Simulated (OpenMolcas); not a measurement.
**Excited-state calculation of GaHOF (part 1 of 3)**

The run: excited-state calculation of GaHOF, multiplicity 2, SMILES [OH][Ga][F]. Method and program: NEVPT2/ANO-RCC-VDZP, DKH2 (OpenMolcas 26.06).

The geometry comes from this level: PBE0-D4/def2-TZVP.

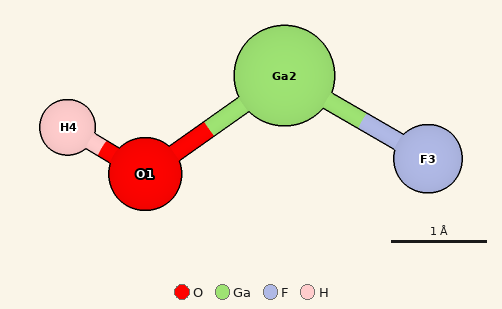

**Figure 1.** The structure (ball-and-stick view, seen on its broad side; atoms are numbered from 1 in the order of the input). Sticks mark near contacts. Bond lengths as drawn: F–Ga 1.76 Å, Ga–O 1.80 Å and H–O 0.96 Å.

Input file
```
>>> EXPORT MOLCAS_PRINT=2

&GATEWAY
 Coord
 struct.xyz
 Basis
 ANO-RCC-VDZP
 Group
 NoSym

&SEWARD

&RASSCF
 FileOrb
 $CurrDir/step2.RasOrb
 Spin
 2
 Nactel
 7 0 0
 Inactive
 21
 Ras2
 6
 CIRoot
 3 3 1
 OrbListing
 NoCore
 OrbAppear
 Compact

&CASPT2
 SC-NEVPT2
 Multistate
 all
```

File struct.xyz
```
4

O     -0.928500     0.061200    -0.333300
Ga     0.802400     0.214300     0.117400
F      1.450100    -1.148000     1.023000
H     -1.268400     0.812300    -0.827400
```

Run on 1 thread of Arm Neoverse V2, 24 GiB of memory available, shared host.

Launch command:
```bash
export MOLCAS_MEM=1860
pymolcas step13.inp > step13.log
```

Log
```
--- Start Module: gateway ---

                                              &GATEWAY

                       available to each process: 1.9 GB of memory, 1 thread

++    Symmetry information:
      ---------------------

                    Character Table for C1

                             E
                    a        1  x, y, xy, Rz, z, xz, Ry, yz, Rx, I
--

++    Basis set information:
      ----------------------

      Basis set label: O.ANO-RCC...3S2P1D.

      Electronic valence basis set:
      ------------------
      Associated Effective Charge   8.000000 au
      Associated Actual Charge      8.000000 au
      Nuclear Model: Point charge

      Shell  nPrim  nBasis  Cartesian Spherical Contaminant
         s      14       3        X
         p       9       2        X
         d       4       1                 X

      Basis set label: GA.ANO-RCC...5S4P2D.

      Electronic valence basis set:
      ------------------
      Associated Effective Charge  31.000000 au
      Associated Actual Charge     31.000000 au
      Nuclear Model: Point charge

      Shell  nPrim  nBasis  Cartesian Spherical Contaminant
         s      20       5        X
         p      17       4        X
         d      11       2                 X

      Basis set label: F.ANO-RCC...3S2P1D.

      Electronic valence basis set:
      ------------------
      Associated Effective Charge   9.000000 au
      Associated Actual Charge      9.000000 au
      Nuclear Model: Point charge

      Shell  nPrim  nBasis  Cartesian Spherical Contaminant
         s      14       3        X
         p       9       2        X
         d       4       1                 X

      Basis set label: H.ANO-RCC...2S1P.

      Electronic valence basis set:
      ------------------
      Associated Effective Charge   1.000000 au
      Associated Actual Charge      1.000000 au
      Nuclear Model: Point charge

      Shell  nPrim  nBasis  Cartesian Spherical Contaminant
         s       8       2        X
         p       4       1        X
--

++    Molecular structure info:
      -------------------------

                    ************************************************
                    **** Cartesian Coordinates / bohr, angstrom ****
                    ************************************************

     Center  Label                x              y              z                     x              y              z
        1      O1              -1.754611       0.115651      -0.629846             -0.928500       0.061200      -0.333300
        2      GA2              1.516316       0.404968       0.221854              0.802400       0.214300       0.117400
        3      F3               2.740292      -2.169406       1.933190              1.450100      -1.148000       1.023000
        4      H4              -2.396929       1.535025      -1.563559             -1.268400       0.812300      -0.827400

                    ***************************************
                    *    InterNuclear Distances / bohr    *
                    ***************************************

               1 O1            2 GA2           3 F3            4 H4
    1 O1       0.000000
    2 GA2      3.392353        0.000000
    3 F3       5.656393        3.324784        0.000000
    4 H4       1.816319        4.447270        7.234714        0.000000

                    *******************************************
                    *    InterNuclear Distances / angstrom    *
                    *******************************************

               1 O1            2 GA2           3 F3            4 H4
    1 O1       0.000000
    2 GA2      1.795156        0.000000
    3 F3       2.993234        1.759400        0.000000
    4 H4       0.961155        2.353394        3.828446        0.000000
--

            Nuclear Potential Energy            182.36886747 au

--- Stop Module: gateway /rc=_RC_ALL_IS_WELL_ ---

--- Start Module: seward ---

                                              &SEWARD

                       available to each process: 1.9 GB of memory, 1 thread

               SEWARD will generate:
                  Multipole Moment integrals up to order  2
                  Kinetic Energy integrals
                  Nuclear Attraction integrals (point charge)
                  One-Electron Hamiltonian integrals
                  Velocity integrals
                  Relativistic Douglas-Kroll-Hess integrals:
                    - Parametrization         : EXP
                    - DKH order of Hamiltonian: 2
                    - DKH order of Properties : 0
                         - multipole moment operators
                         - electric potential operators
                         - contact operators
                  Orbital angular momentum around (  1.2017  -0.0944   0.3847 )
                  Velocity quadrupole around (  1.2017  -0.0944   0.3847 )
                  Atomic mean-field integrals
                  Two-Electron Repulsion integrals

                   Integrals are discarded if absolute value <: 1.00E-14
                   Integral cutoff threshold is set to       <: 1.00E-16

            Nuclear Potential Energy            182.36886747 au

      Basis set specifications :
      Symmetry species         a
      Basis functions           60

--- Stop Module: seward /rc=_RC_ALL_IS_WELL_ ---
--- Module seward spent 3 seconds ---

--- Start Module: rasscf ---

                                              &RASSCF

                       available to each process: 1.9 GB of memory, 1 thread

      Header of the ONEINT file:
      --------------------------

      OrdInt status: non-squared

      Cartesian coordinates in angstrom:
      -----------------------------------------------------
      No.  Label        X            Y            Z
      -----------------------------------------------------
       1   O1        -0.92850000   0.06120000  -0.33330000
       2   GA2        0.80240000   0.21430000   0.11740000
       3   F3         1.45010000  -1.14800000   1.02300000
       4   H4        -1.26840000   0.81230000  -0.82740000
      -----------------------------------------------------
      Nuclear repulsion energy =  182.36886747

++    Wave function specifications:
      -----------------------------

      Number of closed shell electrons          42
      Number of electrons in active shells       7
      Max number of holes in RAS1 space          0
      Max nr of electrons in RAS3 space          0
      Number of inactive orbitals               21
      Number of active orbitals                  6
      Number of secondary orbitals              33
      Spin quantum number                      0.5
      State symmetry                             1
--

++    Orbital specifications:
      -----------------------

      Symmetry species                           1
                                                 a
      Frozen orbitals                            0
      Inactive orbitals                         21
      Active orbitals                            6
      RAS1 orbitals                              0
      RAS2 orbitals                              6
      RAS3 orbitals                              0
      Secondary orbitals                        33
      Deleted orbitals                           0
      Number of basis functions                 60
--

++    CI expansion specifications:
      ----------------------------

      Number of CSFs                           210
      Number of determinants                   300
      Number of root(s) required                 3
      Root chosen for geometry opt.              3
      CI roots used                              1     2     3
      weights                                0.333 0.333 0.333
      highest root included in the CI            3
      max. size of the explicit Hamiltonian    200
--

++    Optimization specifications:
      ----------------------------

      RASSCF algorithm: Conventional
      Maximum number of macro iterations       200
      Maximum number of SX iterations          100
      Threshold for RASSCF energy            1.000E-08
      Threshold for max MO rotation          1.000E-01
      Threshold for max BLB element          1.000E-04
      Level shift parameter                  5.000E-01
      Make Quasi-Newton update
--

      The MO-coefficients are taken from the file:
      step2.RasOrb
      Title: RASSCF average (pseudo-natural) orbitals

      Total molecular charge    0.00

      ************************************************************************************************************************
      *                                            Wave function control section                                             *
      ************************************************************************************************************************

                                         RASSCF iterations: Energy and convergence statistics
                                         ----------------------------------------------------

          iter iter root      energy       change     param      element    value   shift minimum  type update hh:mm:ss
 Nr of preliminary CI iterations:   3
      Total energies have been shifted. Add                -2000.00 au
        1   1    3    0  -117.17148459    0.00E+00   5.92E-06   20  28 1 -6.88E-06   0.33   0.00    SX    NO    0:00:00
        2   1    3    0  -117.17148459   -1.13E-10  -2.83E-06   20  28 1 -3.29E-06   0.33   0.00    SX    NO    0:00:00
        3   1    3    0  -117.17148459   -1.91E-11  -1.64E-06   20  28 1 -1.62E-06   0.33   0.00    SX    NO    0:00:00
        4   1    3    0  -117.17148459   -7.73E-12  -9.72E-07   20  28 1 -8.01E-07   0.33   0.00    SX    NO    0:00:00
      Convergence after  4 iterations
        5   1    3    0  -117.17148459   -5.91E-12  -9.72E-07   20  28 1 -4.01E-07   0.33   0.00    SX    NO    0:00:00

      ************************************************************************************************************************
                                                      Wave function printout:
                       occupation of active orbitals, and spin coupling of open shells (u,d: Spin up or down)
      ************************************************************************************************************************

      Note: transformation to natural orbitals
      has been made, which may change the order of the CSFs.

      printout of CI-coefficients larger than  0.05 for root  1
      energy=   -2117.302453
      conf/sym  111111     Coeff  Weight
             1  222u00   0.83024 0.68930
            19  2u2u0d  -0.06588 0.00434
            22  u22200  -0.52588 0.27655
            61  202u02   0.05577 0.00311
            72  022u20   0.05772 0.00333
           102  uu2udd   0.05289 0.00280

      printout of CI-coefficients larger than  0.05 for root  2
      energy=   -2117.143088
      conf/sym  111111     Coeff  Weight
             4  22u200  -0.97692 0.95437
             8  22ud0u   0.05227 0.00273
            10  22uu0d   0.08575 0.00735
            88  u2u2d0   0.07309 0.00534
            91  u2u20d   0.05012 0.00251
           129  20u202  -0.06478 0.00420

      printout of CI-coefficients larger than  0.05 for root  3
      energy=   -2117.068912
      conf/sym  111111     Coeff  Weight
             1  222u00   0.51947 0.26985
            22  u22200   0.81832 0.66965
            23  u22du0  -0.06441 0.00415
            26  u22d0u   0.05678 0.00322
            28  u22u0d   0.12063 0.01455
            65  ud220u  -0.06645 0.00441
            71  0222u0  -0.11704 0.01370
            73  02220u  -0.07215 0.00521
           100  uu220d  -0.07392 0.00546

      Natural orbitals and occupation numbers for root  1
      sym 1:   1.978575   1.973470   1.999984   1.002802   0.020180   0.024991

      Natural orbitals and occupation numbers for root  2
      sym 1:   1.979103   1.974763   1.000000   1.999171   0.021293   0.025670

      Natural orbitals and occupation numbers for root  3
      sym 1:   0.999491   1.995454   1.999993   1.985873   0.004625   0.014564

      ************************************************************************************************************************
      *                                                    Final results                                                     *
      ************************************************************************************************************************

++    Final optimization conditions:
      ------------------------------

      Average CI energy                           -2117.17148459
      RASSCF energy for state  3                  -2117.06891239
      Super-CI energy                                -0.00000000
      RASSCF energy change                            0.00000000
      Max change in MO coefficients               1.197E-06
      Max non-diagonal density matrix element    -9.716E-07
      Maximum BLB matrix element                 -4.007E-07
      (orbital pair  20,  28 in symmetry   1)
      Norm of electronic gradient            2.927E-01
--

      Final state energy(ies):
      ------------------------

::    RASSCF root number  1 Total energy:  -2117.30245303
::    RASSCF root number  2 Total energy:  -2117.14308836
::    RASSCF root number  3 Total energy:  -2117.06891239

++    Molecular orbitals:
      -------------------

      Pseudonatural active orbitals and approximate occupation numbers

      MOLECULAR ORBITALS FOR SYMMETRY SPECIES 1: a

      INDEX  ENERGY  OCCUPATION COEFFICIENTS ...
          1 -383.6686    2.0000
                15 GA2    1s     ( 0.9995)
          2  -49.2832    2.0000
                16 GA2    2s     ( 0.9974)
          3  -42.7453    2.0000
                20 GA2    2px    (-0.2623)  24 GA2    2py    ( 0.4446)  28 GA2    2pz    ( 0.8564)
          4  -42.7441    2.0000
                20 GA2    2px    ( 0.4100)  24 GA2    2py    ( 0.8547)  28 GA2    2pz    (-0.3181)
          5  -42.7433    2.0000
                20 GA2    2px    ( 0.8735)  24 GA2    2py    (-0.2677)  28 GA2    2pz    ( 0.4065)
          6  -26.3585    2.0000
                42 F3     1s     ( 1.0000)
          7  -20.6222    2.0000
                 1 O1     1s     ( 1.0001)
          8   -6.5882    2.0000
                17 GA2    3s     (-0.9939)
          9   -4.5379    2.0000
                21 GA2    3px    (-0.2623)  25 GA2    3py    ( 0.4446)  29 GA2    3pz    ( 0.8564)
         10   -4.5365    2.0000
                21 GA2    3px    (-0.5473)  25 GA2    3py    ( 0.6618)  29 GA2    3pz    (-0.5112)
         11   -4.5349    2.0000
                21 GA2    3px    ( 0.7944)  25 GA2    3py    ( 0.6030)
         12   -1.5363    2.0000
                43 F3     2s     ( 0.9767)  47 F3     2py    (-0.1625)
         13   -1.3678    2.0000
                 2 O1     2s     ( 0.8005)  40 GA2    3d2+   ( 0.1688)  56 H4     1s     ( 0.2401)
         14   -1.1818    2.0000
                32 GA2    3d2-   ( 0.4076)  34 GA2    3d1-   (-0.3586)  36 GA2    3d0    ( 0.7603)  38 GA2    3d1+   ( 0.3047)
                40 GA2    3d2+   ( 0.1700)
         15   -1.1812    2.0000
                32 GA2    3d2-   ( 0.1757)  34 GA2    3d1-   ( 0.7816)  36 GA2    3d0    ( 0.3838)  38 GA2    3d1+   (-0.3910)
                40 GA2    3d2+   ( 0.2116)  43 F3     2s     ( 0.1151)
         16   -1.1792    2.0000
                32 GA2    3d2-   ( 0.2118)  34 GA2    3d1-   ( 0.4707)  38 GA2    3d1+   ( 0.7112)  40 GA2    3d2+   (-0.4695)
```

Timing: the OpenMolcas run behind this (4 atoms in its input) took 6.9 s of wall time on one thread of Arm Neoverse V2. The machine was shared, so the time is rough.
